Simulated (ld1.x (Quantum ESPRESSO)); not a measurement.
# Se: generating and testing a TM potential

Aim: build the potential from the settings below, then test how well it stands in for the atom: other configurations, scattering, ghost states and the plane-wave cutoff that it needs.

Method: ld1.x (Quantum ESPRESSO) 7.5, PBEsol, scalar-relativistic.

### 1 The design

Typed settings, in words:

| Quantity | Value |
| --- | --- |
| element | selenium (Se, Z = 34) |
| type | norm-conserving Troullier–Martins (Kleinman–Bylander form) |
| frozen core | [Ar] |
| valence charge | 16 |
| reference configuration | 3d10 4s2 4p4 |
| partial waves | 4s (bound): rc 1.35 bohr; 3d (bound): rc 0.75 bohr; 4p (bound): rc 1.30 bohr |
| local potential | the p channel |
| core correction | not asked for |

An earlier all-electron run gives the scale for the radii.

All-electron outer shells of the reference configuration (PBEsol, scalar-relativistic, ld1.x):

```json
{"shell": "3s", "level (eV)": "-213.09", "outermost node (bohr)": "0.24", "outermost maximum (bohr)": "0.50"}
{"shell": "3p", "level (eV)": "-152.76", "outermost node (bohr)": "0.21", "outermost maximum (bohr)": "0.50"}
{"shell": "3d", "level (eV)": "-53.12", "outermost node (bohr)": "–", "outermost maximum (bohr)": "0.45"}
{"shell": "4s", "level (eV)": "-17.29", "outermost node (bohr)": "0.70", "outermost maximum (bohr)": "1.51"}
{"shell": "4p", "level (eV)": "-6.51", "outermost node (bohr)": "0.74", "outermost maximum (bohr)": "1.80"}
```

### 2 Generating the potential

Contents of Se.in:

```
 &input
   title='Se', zed=34., rel=1, dft='PBESOL', iswitch=3,
   config='[Ar] 3d10 4s2 4p4',
   nld=3, rlderiv=1.50, eminld=-6.0, emaxld=5.0, deld=0.02
 /
 &inputp
   pseudotype=2, tm=.true., lloc=1,
   nlcc=.false.,
   file_pseudopw='Se.UPF', file_wfcaegen='ae.wfc', file_wfcncgen='nc.wfc', file_beta='beta', file_chi='chi'
 /
3
4S  1  0   2.00   0.00  1.35  1.35  0.0
3D  3  2  10.00   0.00  0.75  0.75  0.0
4P  2  1   4.00   0.00  1.30  1.30  0.0
 &test
   configts(1)='3d10 4s2 4p4'
 /
```

On the command line:

```sh
$ ld1.x < Se.in > Se.out
```

Output in Se.out (without the banner and most projector matrices):

```text
     Program LD1 v.7.5
     --------------------------- All-electron run ----------------------------

     Se
     scalar relativistic calculation

     atomic number is 34.00
     dft =PBESOL   lsd =0 sic =0 latt =0  beta=0.20 tr2=1.0E-14
     Exchange-correlation= PBESOL
                           (   1   4  10   8   0   0   0)
     mesh =1211 r(mesh) =  99.34906 a.u. xmin = -7.00 dx = 0.01250
     1 Ry =  13.60569312 eV, c = 137.03599908

     n l     nl                  e(Ry)          e(Ha)          e(eV)
     1 0     1S 1( 2.00)      -918.3905      -459.1953    -12495.3394
     2 0     2S 1( 2.00)      -118.0358       -59.0179     -1605.9587
     2 1     2P 1( 6.00)      -103.8487       -51.9243     -1412.9329
     3 0     3S 1( 2.00)       -15.6618        -7.8309      -213.0903
     3 1     3P 1( 6.00)       -11.2273        -5.6137      -152.7552
     3 2     3D 1(10.00)        -3.9042        -1.9521       -53.1197
     4 0     4S 1( 2.00)        -1.2709        -0.6355       -17.2916
     4 1     4P 1( 4.00)        -0.4785        -0.2392        -6.5101

     final scf error:  7.0E-15 reached in  37 iterations

     Etot =   -4856.606378 Ry,   -2428.303189 Ha,  -66077.495998 eV

     Ekin =    4955.356302 Ry,    2477.678151 Ha,   67421.057162 eV
     Encl =  -11711.959396 Ry,   -5855.979698 Ha, -159349.325415 eV
     Eh   =    2072.227662 Ry,    1036.113831 Ha,   28194.093646 eV
     Exc  =    -172.230946 Ry,     -86.115473 Ha,   -2343.321391 eV

     normalization and overlap integrals

     s(1S/1S) =  1.000000  <r> =   0.0441  <r2> =    0.0026  r(max) =   0.0287
     s(2S/2S) =  1.000000  <r> =   0.1961  <r2> =    0.0453  r(max) =   0.1651
     s(2P/2P) =  1.000000  <r> =   0.1712  <r2> =    0.0359  r(max) =   0.1318
     s(3S/3S) =  1.000000  <r> =   0.5745  <r2> =    0.3801  r(max) =   0.5021
     s(3P/3P) =  1.000000  <r> =   0.5899  <r2> =    0.4084  r(max) =   0.5021
     s(3D/3D) =  1.000000  <r> =   0.6308  <r2> =    0.4982  r(max) =   0.4544
     s(4S/4S) =  1.000000  <r> =   1.7946  <r2> =    3.7050  r(max) =   1.5085
     s(4P/4P) =  1.000000  <r> =   2.2971  <r2> =    6.2421  r(max) =   1.7970

     ------------------------ End of All-electron run ------------------------

     --------------------- Generating NC pseudopotential ---------------------

      Generating local pot.: lloc=1, matching radius rcloc =   1.3000

      Wfc   4S  rcut= 1.348  Using Troullier-Martins method

      Wfc   3D  rcut= 0.759  Using Troullier-Martins method

     ------------------- End of pseudopotential generation -------------------

     [... the all-electron block is printed once more ...]


     Computing logarithmic derivative in   1.49917

       Warning: n=3, l=2 expected 0 nodes, found 1
       Setting wfc to zero for this iteration
       (This warning will only be printed once per wavefunction)

     Message from routine run_pseudo:
     Warning: convergence not achieved
     Computing logarithmic derivative in   1.49917
     Computing the partial wave expansion
     R is outside the sphere for l=    0 j= 0.00
       no projector for channel:   1
     R is outside the sphere for l=    2 j= 0.00

     ---------------------- Testing the pseudopotential ----------------------

     Se
     scalar relativistic calculation

     atomic number is 34.00   valence charge is 16.00
     dft =PBESOL   lsd =0 sic =0 latt =0  beta=0.20 tr2=1.0E-14
     mesh =1211 r(mesh) =  99.34906 xmin = -7.00 dx = 0.01250

     n l     nl             e AE (Ry)        e PS (Ry)    De AE-PS (Ry)
     3 2     3D   1(10.00)       -3.90422       -3.90431        0.00008
     1 0     4S   1( 2.00)       -1.27091       -1.27092        0.00001
     2 1     4P   1( 4.00)       -0.47848       -0.47847       -0.00001

     eps = 3.8E-12  iter =201

     Etot =   -4856.606378 Ry,   -2428.303189 Ha,  -66077.495998 eV
     Etotps =  -260.205754 Ry,    -130.102877 Ha,   -3540.279635 eV

     Ekin =     348.078328 Ry,     174.039164 Ha,    4735.846912 eV
     Encl =    -511.306252 Ry,    -255.653126 Ha,   -6956.675963 eV
     Ehrt =     225.331351 Ry,     112.665676 Ha,    3065.789219 eV
     Ecxc =     -27.913778 Ry,     -13.956889 Ha,    -379.786296 eV
     Epseu=    -294.395403 Ry,    -147.197701 Ha,   -4005.453508 eV

     ---------------------- End of pseudopotential test ----------------------
```

Run time: 4.3 s. Hardware: 1 thread, shared host. (Generation and the later configuration tests together.)

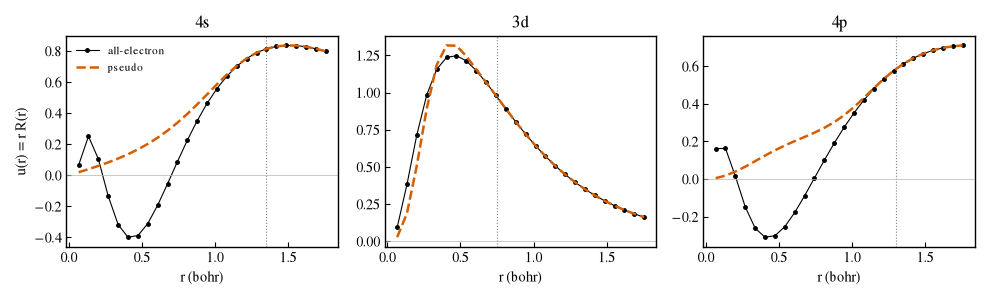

All-electron and pseudo partial waves (4s, 3d, 4p), with the matching radii dotted. The curves join 26 sampled radii, too few to resolve the innermost nodes.

### 3 Transferability test

Contents of Se.test.in:

```
 &input
   title='Se', zed=34., rel=1, dft='PBESOL', iswitch=2,
   config='[Ar] 3d10 4s2 4p4'
 /
 &test
   file_pseudo='Se.UPF', nconf=8,
   configts(1)='3d10 4s2 4p4',
   configts(2)='3d10 4s2 4p3',
   configts(3)='3d10 4s2 4p2',
   configts(4)='3d10 4s2 4p1',
   configts(5)='3d10 4s2 4p4.3',
   configts(6)='3d10 4s2 4p3.5',
   configts(7)='3d9 4s2 4p5',
   configts(8)='3d9 4s2 4p4'
 /
```

On the command line:

```sh
$ ld1.x < Se.test.in > Se.test.out
```

Se.test.out, the pseudopotential blocks, each with the warnings that came before it:

```text
     Warning: convergence not achieved
     Warning: n=3, l=2 expected 0 nodes, found 1
     ---------------------- Testing the pseudopotential ----------------------

     Se
     scalar relativistic calculation

     atomic number is 34.00   valence charge is 16.00
     dft =PBESOL   lsd =0 sic =0 latt =0  beta=0.20 tr2=1.0E-14
     mesh =1211 r(mesh) =  99.34906 xmin = -7.00 dx = 0.01250

     n l     nl             e AE (Ry)        e PS (Ry)    De AE-PS (Ry)
     3 2     3D   1(10.00)       -3.90422       -3.90431        0.00008
     1 0     4S   1( 2.00)       -1.27091       -1.27092        0.00001
     2 1     4P   1( 4.00)       -0.47848       -0.47847       -0.00001

     eps = 1.1E-12  iter =201

     Etot =   -4856.606378 Ry,   -2428.303189 Ha,  -66077.495998 eV
     Etotps =  -260.205754 Ry,    -130.102877 Ha,   -3540.279636 eV

     Ekin =     348.078328 Ry,     174.039164 Ha,    4735.846912 eV
     Encl =    -511.306252 Ry,    -255.653126 Ha,   -6956.675963 eV
     Ehrt =     225.331352 Ry,     112.665676 Ha,    3065.789220 eV
     Ecxc =     -27.913778 Ry,     -13.956889 Ha,    -379.786296 eV
     Epseu=    -294.395403 Ry,    -147.197701 Ha,   -4005.453508 eV

     ---------------------- End of pseudopotential test ----------------------

     Warning: convergence not achieved
     ---------------------- Testing the pseudopotential ----------------------

     Se
     [...]
     n l     nl             e AE (Ry)        e PS (Ry)    De AE-PS (Ry)
     3 2     3D   1(10.00)       -4.67523       -4.67021       -0.00502  !
     1 0     4S   1( 2.00)       -1.97535       -1.97473       -0.00062
     2 1     4P   1( 3.00)       -1.13318       -1.13283       -0.00035

     eps = 2.3E-11  iter =201

     Etot =   -4855.808946 Ry,   -2427.904473 Ha,  -66066.646387 eV
     Etotps =  -259.408364 Ry,    -129.704182 Ha,   -3529.430595 eV
     dEtot_ae =       0.797432 Ry
     dEtot_ps =       0.797390 Ry,   Delta E=       0.000042 Ry

     [...]
     ---------------------- End of pseudopotential test ----------------------

     Warning: convergence not achieved
     ---------------------- Testing the pseudopotential ----------------------

     Se
     [...]
     n l     nl             e AE (Ry)        e PS (Ry)    De AE-PS (Ry)
     3 2     3D   1(10.00)       -5.57281       -5.56103       -0.01178  !
     1 0     4S   1( 2.00)       -2.76859       -2.76718       -0.00140
     2 1     4P   1( 2.00)       -1.87353       -1.87291       -0.00062

     eps = 7.9E-12  iter =201

     Etot =   -4854.311980 Ry,   -2427.155990 Ha,  -66046.279128 eV
     Etotps =  -257.911683 Ry,    -128.955841 Ha,   -3509.067210 eV
     dEtot_ae =       2.294398 Ry
     dEtot_ps =       2.294071 Ry,   Delta E=       0.000327 Ry

     [...]
     ---------------------- End of pseudopotential test ----------------------

     Warning: convergence not achieved
     ---------------------- Testing the pseudopotential ----------------------

     Se
     [...]
     n l     nl             e AE (Ry)        e PS (Ry)    De AE-PS (Ry)
     3 2     3D   1(10.00)       -6.57481       -6.55675       -0.01806  !
     1 0     4S   1( 2.00)       -3.62854       -3.62675       -0.00179
     2 1     4P   1( 1.00)       -2.67908       -2.67903       -0.00005

     eps = 9.5E-13  iter =201

     Etot =   -4852.040763 Ry,   -2426.020381 Ha,  -66015.377641 eV
     Etotps =  -255.640561 Ry,    -127.820280 Ha,   -3478.167019 eV
     dEtot_ae =       4.565615 Ry
     dEtot_ps =       4.565193 Ry,   Delta E=       0.000422 Ry

     [...]
     ---------------------- End of pseudopotential test ----------------------

     Warning: convergence not achieved
     ---------------------- Testing the pseudopotential ----------------------

     Se
     [...]
     n l     nl             e AE (Ry)        e PS (Ry)    De AE-PS (Ry)
     3 2     3D   1(10.00)       -3.70330       -3.70441        0.00111
     1 0     4S   1( 2.00)       -1.08238       -1.08250        0.00012
     2 1     4P   1( 4.30)       -0.30363       -0.30367        0.00004

     eps = 2.8E-12  iter =201

     Etot =   -4856.723386 Ry,   -2428.361693 Ha,  -66079.087967 eV
     Etotps =  -260.322785 Ry,    -130.161392 Ha,   -3541.871919 eV
     dEtot_ae =      -0.117008 Ry
     dEtot_ps =      -0.117031 Ry,   Delta E=       0.000023 Ry

     [...]
     ---------------------- End of pseudopotential test ----------------------

     Warning: convergence not achieved
     ---------------------- Testing the pseudopotential ----------------------

     Se
     [...]
     n l     nl             e AE (Ry)        e PS (Ry)    De AE-PS (Ry)
     3 2     3D   1(10.00)       -4.27193       -4.26976       -0.00218
     1 0     4S   1( 2.00)       -1.61014       -1.60987       -0.00027
     2 1     4P   1( 3.50)       -0.79343       -0.79327       -0.00016

     eps = 8.1E-13  iter =201

     Etot =   -4856.289578 Ry,   -2428.144789 Ha,  -66073.185709 eV
     Etotps =  -259.888944 Ry,    -129.944472 Ha,   -3535.969214 eV
     dEtot_ae =       0.316800 Ry
     dEtot_ps =       0.316810 Ry,   Delta E=      -0.000010 Ry

     [...]
     ---------------------- End of pseudopotential test ----------------------

     Warning: convergence not achieved
     ---------------------- Testing the pseudopotential ----------------------

     Se
     [...]
     n l     nl             e AE (Ry)        e PS (Ry)    De AE-PS (Ry)
     3 2     3D   1( 9.00)       -4.75091       -4.90106        0.15015  !
     1 0     4S   1( 2.00)       -1.43493       -1.42336       -0.01156  !
     2 1     4P   1( 5.00)       -0.57243       -0.56793       -0.00450

     eps = 2.8E-11  iter =201

     Etot =   -4852.808566 Ry,   -2426.404283 Ha,  -66025.824135 eV
     Etotps =  -256.327234 Ry,    -128.163617 Ha,   -3487.509688 eV
     dEtot_ae =       3.797812 Ry
     dEtot_ps =       3.878520 Ry,   Delta E=      -0.080708 Ry

     [...]
     ---------------------- End of pseudopotential test ----------------------

     Warning: convergence not achieved
     ---------------------- Testing the pseudopotential ----------------------

     Se
     [...]
     n l     nl             e AE (Ry)        e PS (Ry)    De AE-PS (Ry)
     3 2     3D   1( 9.00)       -5.56116       -5.70278        0.14162  !
     1 0     4S   1( 2.00)       -2.17689       -2.16171       -0.01518  !
     2 1     4P   1( 4.00)       -1.26855       -1.26189       -0.00666  !

     eps = 1.3E-11  iter =201

     Etot =   -4851.896025 Ry,   -2425.948012 Ha,  -66013.408376 eV
     Etotps =  -255.420181 Ry,    -127.710090 Ha,   -3475.168598 eV
     dEtot_ae =       4.710353 Ry
     dEtot_ps =       4.785573 Ry,   Delta E=      -0.075220 Ry

     [...]
     ---------------------- End of pseudopotential test ----------------------
```

Energies count from the reference configuration 3d10 4s2 4p4; the error is all-electron less pseudo. A star marks tests that logged a warning.

| valence configuration | charge | ΔE all-electron (eV) | error AE − PS (meV) |
| --- | --- | --- | --- |
| 3d10 4s2 4p3 * | +1 | 10.850 | +0.6 |
| 3d10 4s2 4p2 * | +2 | 31.217 | +4.4 |
| 3d10 4s2 4p1 * | +3 | 62.118 | +5.7 |
| 3d10 4s2 4p4.3 * | -0.3 | -1.592 | +0.3 |
| 3d10 4s2 4p3.5 * | +0.5 | 4.310 | -0.1 |
| 3d9 4s2 4p5 * | 0 | 51.672 | -1098 |
| 3d9 4s2 4p4 * | +1 | 64.088 | -1023 |

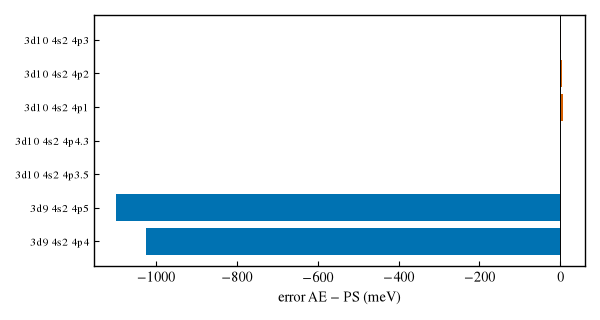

Error of the potential in each test configuration.

### 4 Scattering by logarithmic derivatives

Taken from the files of the generation run. The phase is arctan(r·u′/u) with u = r·R, unwrapped, with energies in Ry. A pole is an energy at which the radial function vanishes at the test radius. The pseudo phase is shifted by a multiple of π to meet the all-electron one at the reference energy. Levels narrower than the energy grid can be missing from the poles. The last column is the largest difference on the grid between −1 and +1 Ry.

| channel | radius (bohr) | reference (Ry) | poles AE | poles PS | window around the reference with phases within 0.05 rad (Ry) | largest difference near zero (rad) |
| --- | --- | --- | --- | --- | --- | --- |
| s | 1.50 | -1.27 | none | none | the whole range | 0.002 |
| p | 1.50 | -0.48 | none | none | below 1.3 | 0.028 |
| d | 1.50 | -3.90 | -3.60 | -3.58 | -4.1 to -1.3 | 0.137 |

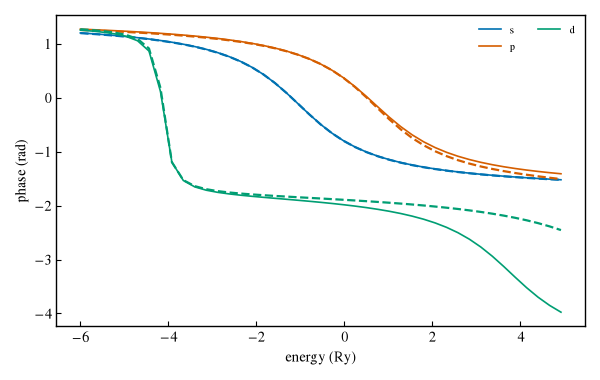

All-electron (solid) and pseudo (dashed) phases against energy.

### 5 Cutoff and ghost test in a Bessel basis

This step uses the generator's waves and projectors in a separate script. Basis: spherical Bessel functions vanishing at 20 bohr, q² up to the cutoff; potential fixed at the reference.

All-electron valence levels (Ry): 4s -1.2709, 3d -3.9042, 4p -0.4785. The lowest levels of each channel (Ry) by cutoff; the last column sums, over occupied levels, occupation times the distance from the level at 400 Ry. A positive value at high cutoff is not a bound level.

```csv
cutoff (Ry),s #1,d #1,p #1,f #1,Σ f·Δε (mRy)
8,-1.0681,0.0672,-0.4454,0.1161,40245.6
15,-1.2460,0.0672,-0.4492,0.1161,39873.8
25,-1.2599,0.0672,-0.4512,0.1161,39838.2
40,-1.2675,0.0671,-0.4613,0.1161,39781.7
55,-1.2701,0.0669,-0.4745,0.1161,39722.0
90,-1.2707,0.0643,-0.4778,0.1161,39681.0
120,-1.2708,-0.5371,-0.4783,0.1161,33664.7
180,-1.2709,-2.8383,-0.4784,0.1161,10652.4
260,-1.2709,-3.7792,-0.4784,0.1161,1243.3
400,-1.2709,-3.9035,-0.4785,0.1161,0.0
```

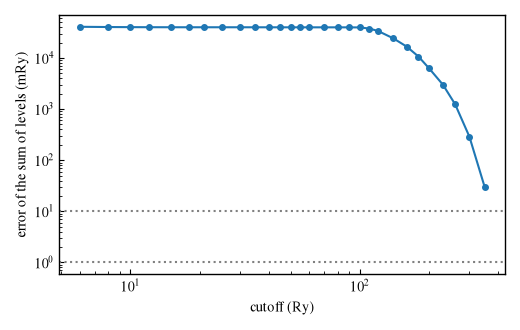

Occupation-weighted error of the valence levels against the cutoff; the dotted lines mark 10 and 1 mRy.

The sum stays within 10 mRy only somewhere over 300 Ry and within 1 mRy only somewhere over 300 Ry. The sum leaves out empty levels, which can need more. Ghost test: no level below the all-electron spectrum of its channel (s, d, p, f tested).

### 6 Summary of results

```
                                                quantity                                                       value
               cutoffs for 10 and 1 mRy, occupied levels                                 over 300 Ry and over 300 Ry
                                            bound ghosts                                                  none found
                            largest test error (AE − PS)  -1098 meV, for 3d9 4s2 4p5 (one of 8 tests with a warning)
largest phase difference near zero energy, channels read                                                   0.137 rad
```

**Reading.** By total energies transferability is poor: the largest error is 1098 meV on 51.7 eV, for 3d9 4s2 4p5. That test lies far up in energy; among those under 40 eV, nearer to bonding, the largest error is 4.4 meV. The potential is very hard: the looser tolerance needs over 300 Ry. The slowest occupied level is 3d: taken alone it needs over 300 Ry to come within 1 mRy, against 70 Ry for 4p. No bound ghost shows below the valence levels. Near zero energy the largest phase difference among the channels read is 0.14 rad, in the d channel.
